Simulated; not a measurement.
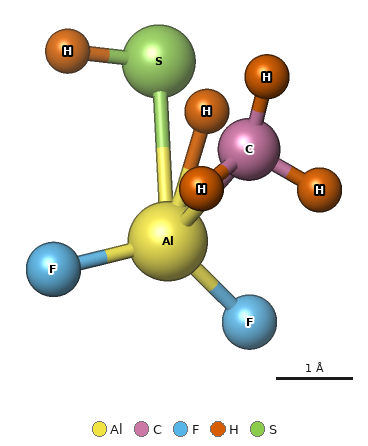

**Figure 1.** The input geometry (ball-and-stick view, seen at a tilt). Sticks mark near contacts. Bond lengths as drawn: Al–C 2.29 Å, Al–F 1.64 Å, Al–H 1.85 Å, Al–S 2.64 Å, C–H 1.08 to 1.09 Å and H–S 1.33 Å.

**Geometry relaxation, with input and output: CH5AlF2S**

The run: geometry relaxation of CH5AlF2S. Method and program: UKS PBE-D4/6-31G*.

The input holds or restrains some coordinates. It belongs to a series of runs on one base structure; here: pulled along the bonds that form and break, towards end B.

## The input
```yaml
crystal:
  periodic: [false, false, false]
  atoms:
    - { symbol: Al, position_ang: [-1.1665, 0.3427, -0.124] }
    - { symbol: C, position_ang: [0.7092, -0.9308, -0.4569] }
    - { symbol: F, position_ang: [-1.8414, 0.5968, -1.5959] }
    - { symbol: F, position_ang: [-1.9719, -0.1923, 1.2058] }
    - { symbol: H, position_ang: [0.6761, 0.3541, 0.0857] }
    - { symbol: S, position_ang: [0.6652, 2.044, 0.7094] }
    - { symbol: H, position_ang: [1.7624, -1.1045, -0.2657] }
    - { symbol: H, position_ang: [0.1646, -1.7426, 0.0315] }
    - { symbol: H, position_ang: [0.5595, -0.9725, -1.535] }
    - { symbol: H, position_ang: [0.4428, 1.6051, 1.9453] }
magnetization:
  spin_polarized: true
basis:
  gaussian: { orbitals: "6-31G*" }
hamiltonian:
  xc: pbe
  dispersion: d4
relax:
  f_tol: 0.15
  max_steps: 25
  restrain:
    - { distance: [0, 5], at: 2.26, k: 30.0 }
    - { distance: [4, 1], at: 1.07, k: 30.0 }
    - { distance: [0, 1], at: 3.27, k: 30.0 }
    - { distance: [4, 5], at: 2.66, k: 30.0 }
output:
  orbitals: {}
```

Launch command:
```bash
dft run input.yaml --threads 2 --pin off --max-ram 3072MiB --backend cpu --events-out ev --progress --plain --runs-dir out
```

## Log
```
The last accepted step is kept in [file] (removed where the run ends without a failure and the disk answers)
Engine: dft, aarch64-unknown-linux-gnu
Functional definition: PBE
  parameter kappa = 0.804
  parameter beta = 0.06672455060314922
  exchange = pbe_x(kappa = kappa, mu = beta*pi^2/3)
  correlation = pbe_c(beta = beta)
1065 factors; their error is unknown
mean field evaluation 1: about -23963.3441 eV, gradient 4.7e1 eV
mean field evaluation 2: about -23944.2746 eV, gradient 8.7e1 eV
mean field evaluation 4: about -23971.7725 eV, gradient 3.3e0 eV
mean field evaluation 8: about -23971.8262 eV, gradient 1.1e-1 eV
mean field evaluation 16: about -23971.7750 eV, gradient 2.4e-4 eV
mean field -23971.77495107 eV, -880.9464807992 hartree, gradient 4.7e-5 eV, S^2 0.000000; 0 other end points of the search recorded, 0 dependent functions left out
the calculation of the forces begins
reference -23971.77499822 eV, -880.9464825320 hartree; 29, 29 occupied and 64, 64 virtual orbitals, 1065 factors
relax step   1: F+E_penalty+E_count = -23971.97289816 eV  Δ(F+E_penalty+E_count) = +0.000e0 eV  max|allowed force component| = 2.209e0 eV/Å  E_restraint = 29.11881263 eV  max|allowed force component, restraints' pulls added| = 3.474e1 eV/Å  Δτ_max = 0.0000 Å  (29 SCF iters, accepted)
  distance Al 0 - S 5 = 2.6352 Å
  distance H 4 - C 1 = 1.3952 Å
  distance Al 0 - C 1 = 2.2915 Å
  distance H 4 - S 5 = 1.8014 Å
these checks for a lower state are left out or cut short: starts, cluster_reference, orbital_swaps, neighbouring_geometries, increment
1065 factors; their error is unknown
mean field -23972.15871991 eV, -880.9605840438 hartree, gradient 1.6e-5 eV, S^2 0.000000; 0 other end points of the search recorded, 0 dependent functions left out
[... from here on the field's lines of each further geometry are left out, up to the last ...]
relax step   2: F+E_penalty+E_count = -23972.35216609 eV  Δ(F+E_penalty+E_count) = -3.793e-1 eV  max|allowed force component| = 4.375e0 eV/Å  E_restraint = 14.51656666 eV  max|allowed force component, restraints' pulls added| = 2.368e1 eV/Å  Δτ_max = 0.1950 Å  (34 SCF iters, accepted)
relax step   3: F+E_penalty+E_count = -23972.74048596 eV  Δ(F+E_penalty+E_count) = -3.883e-1 eV  max|allowed force component| = 5.436e0 eV/Å  E_restraint = 5.26539015 eV  max|allowed force component, restraints' pulls added| = 1.304e1 eV/Å  Δτ_max = 0.1995 Å  (36 SCF iters, accepted)
relax step   4: F+E_penalty+E_count = -23972.92532821 eV  Δ(F+E_penalty+E_count) = -1.848e-1 eV  max|allowed force component| = 4.026e0 eV/Å  E_restraint = 0.91009574 eV  max|allowed force component, restraints' pulls added| = 4.851e0 eV/Å  Δτ_max = 0.1944 Å  (30 SCF iters, accepted)
relax step   5: F+E_penalty+E_count = -23973.25828724 eV  Δ(F+E_penalty+E_count) = -3.330e-1 eV  max|allowed force component| = 1.948e0 eV/Å  E_restraint = 0.03498641 eV  max|allowed force component, restraints' pulls added| = 1.845e0 eV/Å  Δτ_max = 0.1919 Å  (29 SCF iters, accepted)
relax step   6: F+E_penalty+E_count = -23973.46909772 eV  Δ(F+E_penalty+E_count) = -2.108e-1 eV  max|allowed force component| = 1.134e0 eV/Å  E_restraint = 0.02338964 eV  max|allowed force component, restraints' pulls added| = 9.636e-1 eV/Å  Δτ_max = 0.1947 Å  (30 SCF iters, accepted)
relax step   7: F+E_penalty+E_count = -23973.51346057 eV  Δ(F+E_penalty+E_count) = -4.436e-2 eV  max|allowed force component| = 7.808e-1 eV/Å  E_restraint = 0.01455664 eV  max|allowed force component, restraints' pulls added| = 2.927e-1 eV/Å  Δτ_max = 0.2000 Å  (29 SCF iters, accepted)
relax step   8: F+E_penalty+E_count = -23973.51799759 eV  Δ(F+E_penalty+E_count) = -4.537e-3 eV  max|allowed force component| = 7.840e-1 eV/Å  E_restraint = 0.01497580 eV  max|allowed force component, restraints' pulls added| = 2.565e-1 eV/Å  Δτ_max = 0.0332 Å  (31 SCF iters, accepted)
relax step   9: F+E_penalty+E_count = -23973.52338046 eV  Δ(F+E_penalty+E_count) = -5.383e-3 eV  max|allowed force component| = 6.220e-1 eV/Å  E_restraint = 0.01661244 eV  max|allowed force component, restraints' pulls added| = 2.198e-1 eV/Å  Δτ_max = 0.1342 Å  (29 SCF iters, accepted)
relax step  10: F+E_penalty+E_count = -23973.52438457 eV  Δ(F+E_penalty+E_count) = -1.004e-3 eV  max|allowed force component| = 6.422e-1 eV/Å  E_restraint = 0.01909916 eV  max|allowed force component, restraints' pulls added| = 2.978e-1 eV/Å  Δτ_max = 0.0854 Å  (29 SCF iters, rejected (line search))
the calculation of the forces begins
reference -23973.34178221 eV, -881.0040607814 hartree; 29, 29 occupied and 64, 64 virtual orbitals, 1065 factors
relax step  11: F+E_penalty+E_count = -23973.52772971 eV  Δ(F+E_penalty+E_count) = -4.349e-3 eV  max|allowed force component| = 6.514e-1 eV/Å  E_restraint = 0.01654424 eV  max|allowed force component, restraints' pulls added| = 5.613e-2 eV/Å  Δτ_max = 0.0410 Å  (31 SCF iters, accepted)
  distance Al 0 - S 5 = 2.2366 Å
  distance H 4 - C 1 = 1.0904 Å
  distance Al 0 - C 1 = 3.2640 Å
  distance H 4 - S 5 = 2.6701 Å
1065 factors; their error is unknown
mean field evaluation 96: about -23973.3566 eV, gradient 2.8e0 eV
```

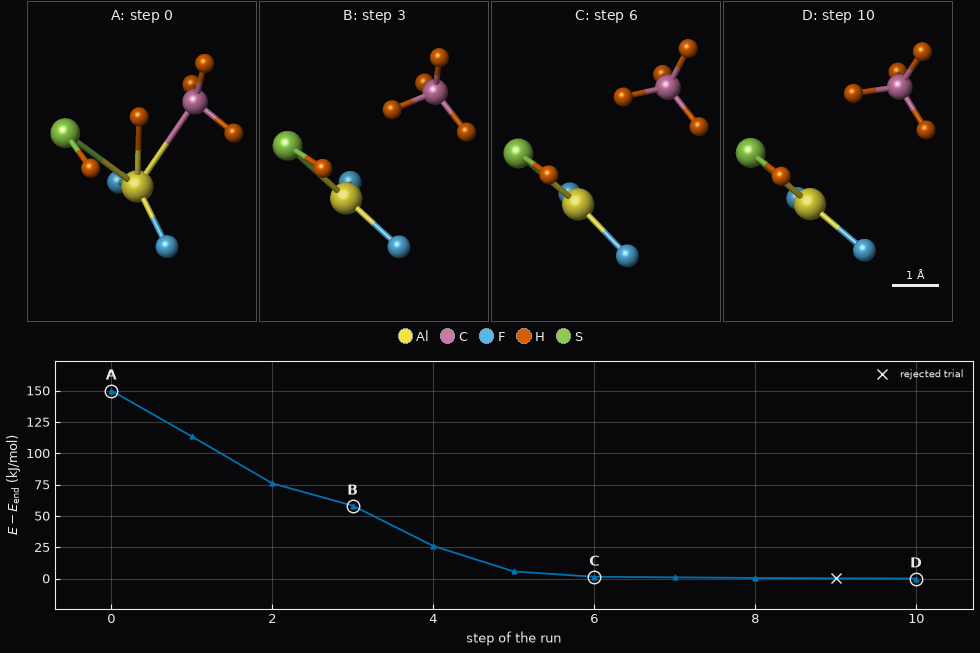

**Figure 2.** Frames of the restrained relaxation (ball-and-stick view, seen at a tilt) above the curves, on which the letters mark them (the first geometry is step 0 here and step 1 in the log).

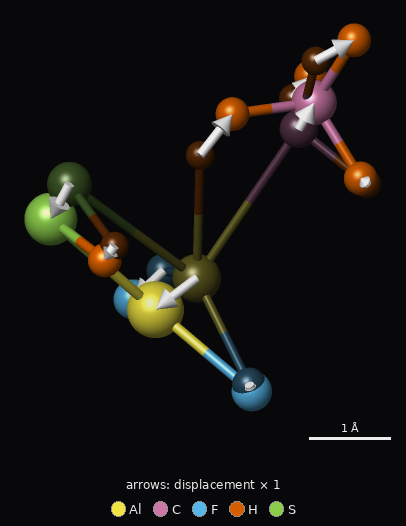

**Figure 3.** Start (faint) and end (solid) with the displacements as white arrows, at true length (ball-and-stick view, seen at a tilt). The two geometries are laid on each other by the best rigid fit. The energy falls by 150.0 kJ/mol in 10 geometry steps. Largest force component: 2.2 eV/Å at the start, 0.65 eV/Å at the end. The line search rejected the trial step at point 9 (counted from 0) and went back. The largest move after the best rigid fit is that of H5, 0.66 Å. By element the largest moves are H 0.66 Å, Al 0.65 Å, S 0.53 Å, F 0.52 Å, C 0.39 Å. Among the contacts that change: Al1–C2 2.291 → 3.264 Å, Al1–H5 1.855 → 2.735 Å, Al1–S6 2.635 → 2.237 Å, C2–H5 1.395 → 1.090 Å. Bonds break: Al1–C2 (2.29 → 3.26 Å). Among the angles that change: F4–Al1–S6 107.1° → 120.3°, F3–Al1–F4 125.1° → 119.6°, Al1–S6–H10 88.0° → 91.9°. (Atoms are counted from 1 in the order of the input.)

```
mean field -23973.34173639 eV, -881.0040590977 hartree, gradient 9.1e-6 eV, S^2 0.000000; 1 other end points of the search recorded, 0 dependent functions left out
the calculation of the forces begins
reference -23973.34178221 eV, -881.0040607814 hartree; 29, 29 occupied and 64, 64 virtual orbitals, 1065 factors
Total energy: -23973.52777553 eV, -881.0108959098 hartree
Atom 0 at    -1.456455     0.889319     0.110495 Å, force     0.651376     0.312099     0.160685 eV/Å
Atom 1 at     1.030540    -1.130292    -0.513793 Å, force    -0.175022    -0.461338    -0.118177 eV/Å
Atom 2 at    -2.125370     1.000032    -1.403202 Å, force    -0.001638    -0.003626     0.005731 eV/Å
Atom 3 at    -2.067163    -0.205497     1.200703 Å, force     0.001989     0.000241    -0.018596 eV/Å
Atom 4 at     1.078927    -0.082246    -0.216664 Å, force     0.121944     0.301606     0.059972 eV/Å
Atom 5 at     0.203244     2.266900     0.702167 Å, force    -0.623826    -0.163466    -0.025024 eV/Å
Atom 6 at     2.003227    -1.600145    -0.299488 Å, force    -0.033733    -0.008065    -0.005907 eV/Å
Atom 7 at     0.246725    -1.658522     0.059483 Å, force     0.035571     0.024877    -0.027029 eV/Å
Atom 8 at     0.815704    -1.203198    -1.591827 Å, force     0.012467    -0.016803     0.023374 eV/Å
Atom 9 at     0.270621     1.723648     1.952326 Å, force     0.010873     0.014476    -0.055029 eV/Å
Dipole moment:     0.168283    -0.097599     0.180525 e Å
```

## Trajectory as extended XYZ (Å, eV, eV/Å), 11 frames, from step=1 to step=11
```
10
Properties=species:S:1:pos:R:3:forces:R:3 step=1 energy=-23971.97290
Al   -1.1665    0.3427   -0.1240    2.2091   1.1902   0.7807
C     0.7092   -0.9308   -0.4569   -1.2010   1.1671   0.3194
F    -1.8414    0.5968   -1.5959   -0.2679  -0.0010  -0.5188
F    -1.9719   -0.1923    1.2058   -0.3385  -0.3199   0.2735
H     0.6761    0.3541    0.0857    0.6699  -1.5955  -0.5804
S     0.6652    2.0440    0.7094   -1.2304   0.0330  -1.1036
H     1.7624   -1.1045   -0.2657    0.5295   0.1997   0.2835
H     0.1646   -1.7426    0.0315   -0.2125  -0.4032   0.2344
H     0.5595   -0.9725   -1.5350   -0.0569  -0.0038  -0.5115
H     0.4428    1.6051    1.9453   -0.1013  -0.2666   0.8227
10
Properties=species:S:1:pos:R:3:forces:R:3 step=2 energy=-23972.35217
Al   -1.2310    0.5113   -0.0697    2.1939   1.6172   0.7051
C     0.8064   -0.9848   -0.4693   -4.3747   1.9483   0.1696
F    -1.8458    0.5967   -1.5992   -0.0702  -0.0708  -0.1496
F    -1.9802   -0.1970    1.2128   -0.3050  -0.3345   0.1782
H     0.6837    0.1720    0.0166    0.3932  -2.1739  -0.9068
S     0.5943    2.1283    0.7264   -1.6479  -0.2438  -0.9598
H     1.7960   -1.1113   -0.2607    3.2319  -0.6357   0.5367
H     0.1697   -1.7446    0.0319    0.3186   0.0825   0.0573
H     0.5647   -0.9741   -1.5393    0.2902  -0.0025  -0.1972
H     0.4423    1.6036    1.9508   -0.0301  -0.1868   0.5666
10
Properties=species:S:1:pos:R:3:forces:R:3 step=3 energy=-23972.74049
Al   -1.2925    0.6916   -0.0105    1.6308   0.9983   0.2775
C     0.8728   -1.0436   -0.4868   -5.4364   1.4404  -0.2140
F    -1.8408    0.5955   -1.5941    0.1751   0.1155   0.5967
F    -1.9801   -0.2004    1.2129   -0.1021   0.0264  -0.1524
H     0.7094   -0.0003   -0.0479    0.0335  -0.7325  -0.3279
S     0.4994    2.1986    0.7368   -1.6918  -0.4847  -0.6301
H     1.8444   -1.1255   -0.2553    4.1440  -1.0664   0.5395
H     0.1750   -1.7434    0.0328    0.6779  -0.0064  -0.0996
H     0.5699   -0.9749   -1.5420    0.5666  -0.2458  -0.1471
H     0.4424    1.6024    1.9545    0.0025  -0.0448   0.1573
10
Properties=species:S:1:pos:R:3:forces:R:3 step=4 energy=-23972.92533
Al   -1.3544    0.8665    0.0475    0.9538  -0.3897  -0.1618
C     0.9166   -1.1100   -0.5092   -4.0256   0.6678  -0.2526
F    -1.8309    0.6078   -1.5686    0.2779   0.4698   1.1477
F    -1.9770   -0.1894    1.2052    0.0775   0.5448  -0.4369
H     0.7379   -0.1254   -0.0932   -0.3411   0.9347   0.3580
S     0.3795    2.2545    0.7433   -1.2167  -0.4015  -0.1675
H     1.9092   -1.1607   -0.2564    2.9517  -1.1593   0.1428
H     0.1905   -1.7570    0.0309    0.7388  -0.2990  -0.1706
H     0.5864   -0.9898   -1.5514    0.6646  -0.4838  -0.2102
H     0.4423    1.6035    1.9520   -0.0809   0.1162  -0.2489
10
Properties=species:S:1:pos:R:3:forces:R:3 step=5 energy=-23973.25829
Al   -1.4189    0.9477    0.0992    1.8169   0.7780   1.0649
C     0.9663   -1.1448   -0.5150   -1.9480  -0.0254  -0.2160
F    -1.8650    0.7341   -1.4282   -0.5784   0.0729  -1.8450
F    -2.0433   -0.1018    1.1694   -0.5794  -0.6797   0.9837
H     0.7928   -0.1651   -0.1072   -0.2379   1.0418   0.4036
S     0.2339    2.3154    0.7344   -0.5424  -0.2370   0.2251
H     1.9976   -1.2901   -0.3071    1.2654  -0.7727  -0.1053
H     0.2741   -1.8308    0.0128    0.4658  -0.1500  -0.0884
H     0.6671   -1.0814   -1.5733    0.4465  -0.2698  -0.0584
H     0.3953    1.6170    1.9152   -0.1085   0.2418  -0.3642
10
Properties=species:S:1:pos:R:3:forces:R:3 step=6 energy=-23973.46910
Al   -1.4140    0.9324    0.1188    0.1034  -0.0939  -0.2055
C     1.0117   -1.1515   -0.5110   -1.1341  -0.3518  -0.2839
F    -2.0075    0.8650   -1.4498    0.2583   0.1491   0.4769
F    -2.1804   -0.0619    1.2258    0.2408   0.2385  -0.1455
H     0.8394   -0.1573   -0.1150   -0.0373   0.6496   0.2525
S     0.2298    2.3148    0.7234   -0.5299  -0.3642   0.2176
H     2.0544   -1.3660   -0.3400    0.6735  -0.3431  -0.0127
H     0.3521   -1.8674    0.0147    0.2382  -0.0209  -0.0392
H     0.7460   -1.1427   -1.5811    0.2195  -0.0939   0.0264
H     0.3687    1.6347    1.9145   -0.0323   0.2306  -0.2865
10
Properties=species:S:1:pos:R:3:forces:R:3 step=7 energy=-23973.51346
Al   -1.4616    0.8829    0.1119    0.7808   0.4339   0.2754
C     1.0234   -1.1351   -0.5184    0.0493  -0.4691  -0.1050
F    -2.0322    0.9032   -1.4406   -0.0492   0.0019  -0.1091
F    -2.1774   -0.0911    1.2451   -0.0473  -0.1015   0.0459
H     1.0333   -0.1120   -0.1332    0.0519   0.2013   0.0909
S     0.1913    2.2759    0.7093   -0.5543  -0.2749   0.1397
H     2.0362   -1.5584   -0.3902   -0.1244   0.0460  -0.0279
H     0.3101   -1.7692    0.0369   -0.0090   0.0657  -0.0045
H     0.7655   -1.1303   -1.5882   -0.0123  -0.0028  -0.0128
H     0.3115    1.7343    1.9676   -0.0855   0.0995  -0.2927
10
Properties=species:S:1:pos:R:3:forces:R:3 step=8 energy=-23973.51800
Al   -1.4584    0.8869    0.1136    0.7840   0.4190   0.2113
C     1.0247   -1.1330   -0.5190    0.0074  -0.4679  -0.1037
F    -2.0415    0.9109   -1.4349   -0.0515   0.0051  -0.0896
F    -2.1491   -0.1084    1.2437   -0.0554  -0.0951   0.0552
H     1.0507   -0.1058   -0.1482    0.0690   0.2278   0.0870
S     0.1982    2.2747    0.7069   -0.5946  -0.2778   0.1392
H     2.0276   -1.5744   -0.3805   -0.1099   0.0351  -0.0231
H     0.2947   -1.7422    0.0425   -0.0011   0.0500  -0.0041
H     0.7700   -1.1384   -1.5895   -0.0081  -0.0042  -0.0157
H     0.2833    1.7300    1.9656   -0.0399   0.1080  -0.2565
10
Properties=species:S:1:pos:R:3:forces:R:3 step=9 energy=-23973.52338
Al   -1.4466    0.8885    0.1073    0.4683   0.3336   0.0152
C     1.0353   -1.1387   -0.5151   -0.1979  -0.4805  -0.1255
F    -2.1306    1.0077   -1.4081    0.1143  -0.0494   0.2198
F    -2.0800   -0.1783    1.2169    0.0518   0.0412  -0.0974
H     1.0628   -0.0951   -0.1999    0.1309   0.3045   0.0733
S     0.2099    2.2695    0.6987   -0.6220  -0.2336   0.0626
H     2.0204   -1.5912   -0.3182   -0.0478   0.0085  -0.0072
H     0.2679   -1.6935    0.0568    0.0570   0.0335  -0.0512
H     0.8121   -1.1961   -1.5931    0.0150  -0.0238   0.0440
H     0.2488    1.7273    1.9550    0.0304   0.0660  -0.1336
10
Properties=species:S:1:pos:R:3:forces:R:3 step=10 energy=-23973.52439 accepted=F
Al   -1.4600    0.9044    0.1207    0.5888   0.0731  -0.0298
C     1.0178   -1.1257   -0.5133   -0.1248  -0.5146  -0.1280
F    -2.0995    0.9826   -1.4172    0.0564   0.0318   0.2694
F    -2.0312   -0.2422    1.1884    0.0213   0.1692  -0.1062
H     1.0684   -0.0747   -0.2226    0.1378   0.2535   0.0448
S     0.2034    2.2765    0.7092   -0.6422  -0.1277  -0.0029
H     1.9887   -1.6034   -0.2963   -0.0863   0.0528  -0.0056
H     0.2312   -1.6483    0.0625    0.0424   0.0511  -0.0475
H     0.8060   -1.2069   -1.5927    0.0025  -0.0002   0.0691
H     0.2752    1.7378    1.9613    0.0041   0.0111  -0.0633
10
Properties=species:S:1:pos:R:3:forces:R:3 step=11 energy=-23973.52773
Al   -1.4565    0.8893    0.1105    0.6514   0.3121   0.1607
C     1.0305   -1.1303   -0.5138   -0.1750  -0.4613  -0.1182
F    -2.1254    1.0000   -1.4032   -0.0016  -0.0036   0.0057
F    -2.0672   -0.2055    1.2007    0.0020   0.0002  -0.0186
H     1.0789   -0.0822   -0.2167    0.1219   0.3016   0.0600
S     0.2032    2.2669    0.7022   -0.6238  -0.1635  -0.0250
H     2.0032   -1.6001   -0.2995   -0.0337  -0.0081  -0.0059
H     0.2467   -1.6585    0.0595    0.0356   0.0249  -0.0270
H     0.8157   -1.2032   -1.5918    0.0125  -0.0168   0.0234
H     0.2706    1.7236    1.9523    0.0109   0.0145  -0.0550
```

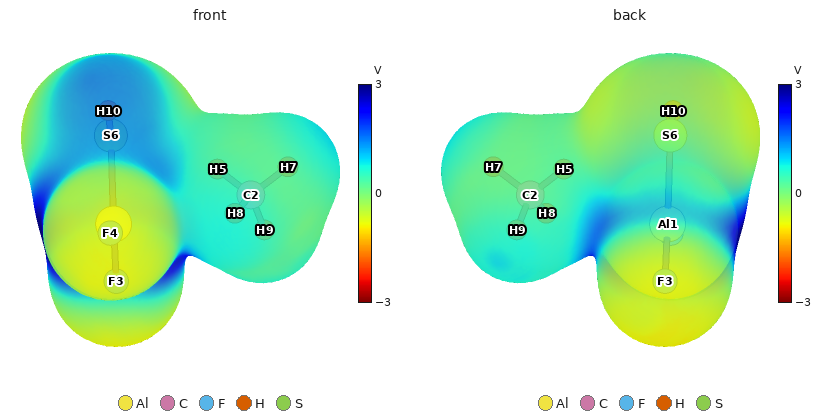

**Figure 4.** The electrostatic potential painted on the density surface at 0.002 e/bohr³, seen face on and from behind; the colour scale runs from red (negative) to blue (positive). A positive charge is drawn to the negative regions and a negative charge to the positive ones.

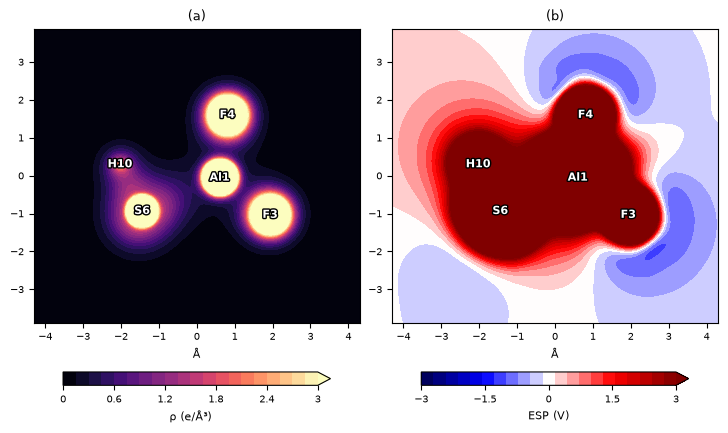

**Figure 5.** (a) electron density; (b) molecular electrostatic potential on the plane of atoms Al1, S6 and H10. The section cuts through Al, F, S and H sites. Al–F (1.66 Å): ρ is about 0.84 e/Å³ halfway. Al–S (2.24 Å): ρ at the midpoint is about 0.63 e/Å³. S–H (1.36 Å): ρ at the midpoint is about 1.4 e/Å³.

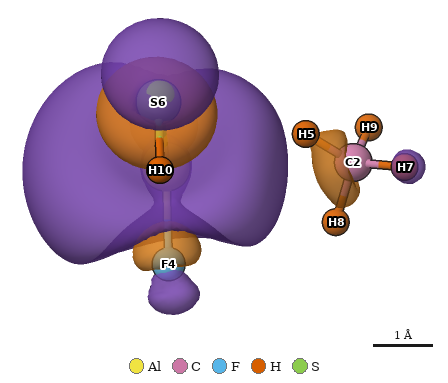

**Figure 6.** The LUMO (β) at ±0.08 Å⁻³ᐟ² (orange and purple are the two phases), seen from the side. It lies mainly on Al1 (55 %), S6 (20 %), F3 (10 %) and F4 (10 %). Its energy is −1.92 eV.

## Results in brief

```csv
quantity,value
outcome,converged under the restraints of the input
total energy,−23973.5278 eV
mean-field energy,−23973.3418 eV
"largest force (length of the vector) at the end, held atoms and coordinates included",0.740 eV/Å
hardware,"2 threads of Arm Neoverse V1, 24 GiB of memory available, shared host"
wall time,39 s (CPU time 75 s)
peak memory,0.18 GiB
```
